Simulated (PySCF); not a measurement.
**Run report: C5H13ClSSi, NMR shielding calculation**

C5H13ClSSi, computed with GIAO wB97X-D/pcSseg-1 NMR shielding, non-relativistic, IEF-PCM chloroform (PySCF 2.14.0).

The geometry comes from this level: PBE0-D3(BJ)/def2-SVP. Figures and captions count atoms from 1; the log counts them from 0 in places.

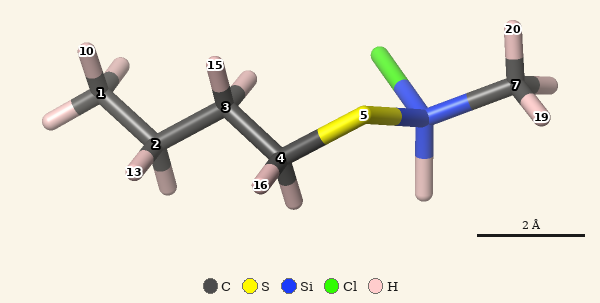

*The structure (stick view, seen at a tilt; atoms are numbered from 1 in the order of the input).*

Bond lengths as drawn: Cl–Si 2.09 Å, C–C 1.52 Å, C–H 1.10 Å, C–S 1.84 Å, C–Si 1.86 Å, H–Si 1.49 Å and S–Si 2.12 Å.

### Results in brief

| quantity | value |
| --- | --- |
| outcome | converged |
| total energy | −1346.204352 hartree |
| HOMO | −9.08 eV |
| LUMO | 1.93 eV |
| dipole moment | 1.76 D |
| isotropic shielding, C | 146.1 to 182.0 ppm |
| isotropic shielding, S | 591.1 ppm |
| isotropic shielding, Si | 316.0 ppm |
| isotropic shielding, Cl | 895.2 ppm |
| isotropic shielding, H | 25.7 to 30.8 ppm |
| hardware | 1 CPU thread, shared host |
| wall time | 55 s |
| peak memory | 1.4 GiB |

### Input file
```
{"job": {"xc": "wB97X-D", "basis": "pcSseg-1", "solvent": "chloroform", "kind": "nmr", "pop": false}, "charge": 0, "multiplicity": 1}
C     -3.566307     0.092068    -0.304285
C     -2.435858    -0.457587     0.551319
C     -1.140777     0.331210     0.402209
C     -0.017799    -0.229927     1.256984
S      1.539725     0.735948     1.152082
Si     2.510891    -0.228885    -0.471271
C      4.214889     0.501236    -0.638602
Cl     1.489349     0.048416    -2.270623
H     -3.299861     0.076163    -1.373153
H     -3.796483     1.136436    -0.038881
H     -4.489714    -0.494041    -0.181794
H     -2.250484    -1.513728     0.285974
H     -2.741550    -0.464268     1.612929
H     -0.825299     0.336559    -0.653997
H     -1.308812     1.387005     0.675829
H     -0.288702    -0.213350     2.324195
H      0.193813    -1.281287     1.001709
H      2.513501    -1.704234    -0.252914
H      4.792256     0.353135     0.287033
H      4.145764     1.580657    -0.842455
H      4.752537     0.025421    -1.472441
```

The first line tells a small driver script what to run in PySCF; the rest is the geometry in Å.

Run as:
```bash
OMP_NUM_THREADS=1 python <driver script> task.json out
```

### Output
```
coarse grid: 18368 points
cycle   1  E = -1346.0939893680  dE =  6.783e-01  |g| = 4.046e-01  |ddm| = 3.895e+00
cycle   2  E = -1346.1238228178  dE = -2.983e-02  |g| = 2.982e-01  |ddm| = 7.843e-01
cycle   3  E = -1346.1444383259  dE = -2.062e-02  |g| = 2.665e-02  |ddm| = 3.048e-01
cycle   4  E = -1346.1446528071  dE = -2.145e-04  |g| = 1.134e-02  |ddm| = 4.902e-02
cycle   5  E = -1346.1446862937  dE = -3.349e-05  |g| = 4.129e-03  |ddm| = 1.669e-02
cycle   6  E = -1346.1446915443  dE = -5.251e-06  |g| = 7.019e-04  |ddm| = 6.070e-03
final grid: 161296 points
cycle   7  E = -1346.2043438982  dE = -2.569e-04  |g| = 5.683e-03  |ddm| = 4.539e-02
cycle   8  E = -1346.2043499186  dE = -6.020e-06  |g| = 3.282e-03  |ddm| = 1.064e-02
cycle   9  E = -1346.2043518854  dE = -1.967e-06  |g| = 5.621e-04  |ddm| = 3.494e-03
cycle  10  E = -1346.2043519837  dE = -9.831e-08  |g| = 1.946e-04  |ddm| = 1.103e-03
cycle  11  E = -1346.2043519947  dE = -1.104e-08  |g| = 6.168e-05  |ddm| = 3.654e-04
cycle  12  E = -1346.2043519959  dE = -1.223e-09  |g| = 1.429e-05  |ddm| = 1.092e-04
cycle  13  E = -1346.2043519960  dE = -8.777e-11  |g| = 5.838e-06  |ddm| = 4.565e-05
```

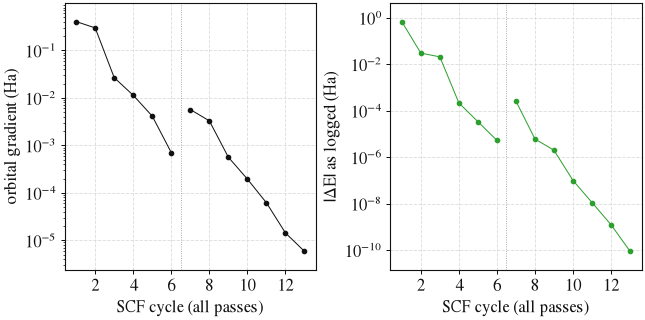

*Convergence of the self-consistent field: orbital gradient and size of the energy change against the SCF cycle. The dotted line marks the change from a coarse to the final integration grid.*

The first 6 cycles use a coarse grid, the final grid takes over at cycle 7, and the field converges after 13 cycles in all.

```
converged SCF energy = -1346.2043519960

GIAO shielding tensors (ppm)
atom      isotropic    diamagn.    paramagn.     s11        s22        s33       span
  0 C      168.774     243.990     -75.215    157.400    162.665    186.257     28.858
  1 C      159.510     247.654     -88.144    147.593    156.914    174.025     26.432
  2 C      146.088     251.867    -105.779    120.017    140.733    177.513     57.496
  3 C      150.572     253.053    -102.481    126.032    152.308    173.376     47.344
  4 S      591.101    1061.143    -470.042    471.052    590.169    712.081    241.029
  5 Si     316.007     880.417    -564.410    265.222    319.386    363.413     98.192
  6 C      181.952     254.316     -72.364    170.181    182.648    193.026     22.845
  7 Cl     895.156    1152.102    -256.946    789.459    897.235    998.773    209.314
  8 H       30.421      29.344       1.077     25.797     29.596     35.872     10.075
  9 H       30.427      28.095       2.331     26.213     28.594     36.474     10.261
 10 H       30.195      25.690       4.504     25.485     27.148     37.950     12.465
 11 H       30.264      32.202      -1.938     25.378     30.692     34.721      9.343
 12 H       30.265      30.773      -0.508     25.012     30.245     35.537     10.525
 13 H       29.648      35.761      -6.113     22.725     30.314     35.905     13.180
 14 H       30.028      34.334      -4.306     25.396     31.298     33.390      7.995
 15 H       28.769      32.803      -4.034     21.914     29.030     35.362     13.448
 16 H       29.084      34.636      -5.552     23.979     29.891     33.384      9.405
 17 H       25.734      30.083      -4.349     22.586     23.695     30.921      8.335
 18 H       30.761      27.359       3.402     25.602     28.450     38.230     12.628
 19 H       30.584      29.314       1.270     26.351     29.088     36.313      9.962
 20 H       30.643      26.076       4.567     25.833     28.037     38.059     12.226
```

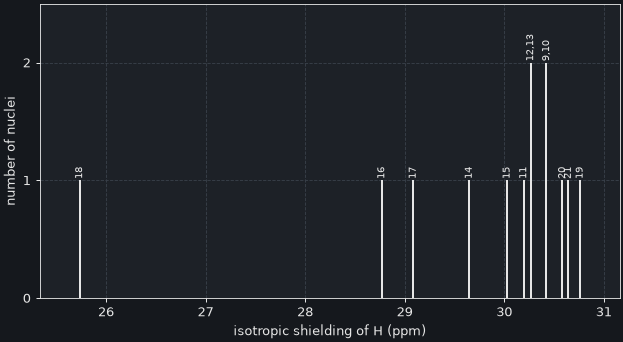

*Isotropic shieldings of the hydrogen nuclei in this fixed geometry, labelled by atom number; shielding grows to the right, so chemical shift grows to the left.*

The least shielded is H18 (25.7 ppm), the most shielded H19 (30.8 ppm).

Hardware used: one thread of Arm Neoverse V1. The machine was shared with other jobs.
